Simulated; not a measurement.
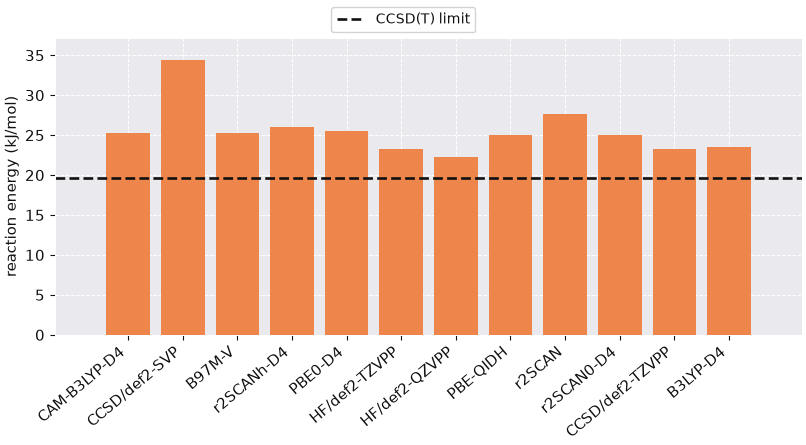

Electronic reaction energy of BNH₃OCl (NB(O)Cl) + BH₃O (BO) → B₂NH₄OCl (BOB(N)Cl) + H₂O (O) (SMILES in brackets) at several levels (functionals in def2-TZVPP unless a basis is named), isolated molecules at PBE0-D4 triple-zeta geometries, minima by their frequencies, no zero-point or thermal terms. The line is frozen-core CCSD(T) at the basis limit (MP2 extrapolated from triple and quadruple zeta, plus CCSD(T) less MP2 in a smaller set). PBE-QIDH holds a correlation term that converges slowly with the basis, so part of the distance to the limit is basis error. No dispersion term is added to PBE-QIDH and r2SCAN. The distance of CCSD/def2-SVP and CCSD/def2-TZVPP to the limit includes basis error.

Question: What do zero-point energy and temperature add?

Answer: Zero-point change −6.6 kJ/mol; at 298.15 K and 1 bar the CCSD(T) limit plus thermal terms gives an enthalpy of reaction of 16.7 and a free energy of 15.1 kJ/mol (harmonic PBE0-D4 modes, ideal gas).

Question: Give the values.

Answer:
| level | kJ/mol | less CCSD(T) limit |
| --- | --- | --- |
| CAM-B3LYP-D4 | 25.3 | 5.7 |
| CCSD/def2-SVP | 34.4 | 14.8 |
| B97M-V | 25.3 | 5.7 |
| r2SCANh-D4 | 26.0 | 6.4 |
| PBE0-D4 | 25.5 | 5.9 |
| HF/def2-TZVPP | 23.3 | 3.7 |
| HF/def2-QZVPP | 22.3 | 2.7 |
| PBE-QIDH | 25.1 | 5.4 |
| r2SCAN | 27.7 | 8.1 |
| r2SCAN0-D4 | 25.0 | 5.3 |
| CCSD/def2-TZVPP | 23.3 | 3.7 |
| B3LYP-D4 | 23.5 | 3.9 |
| CCSD(T) limit | 19.6 | 0.0 |

Note: one conformer of each flexible molecule.
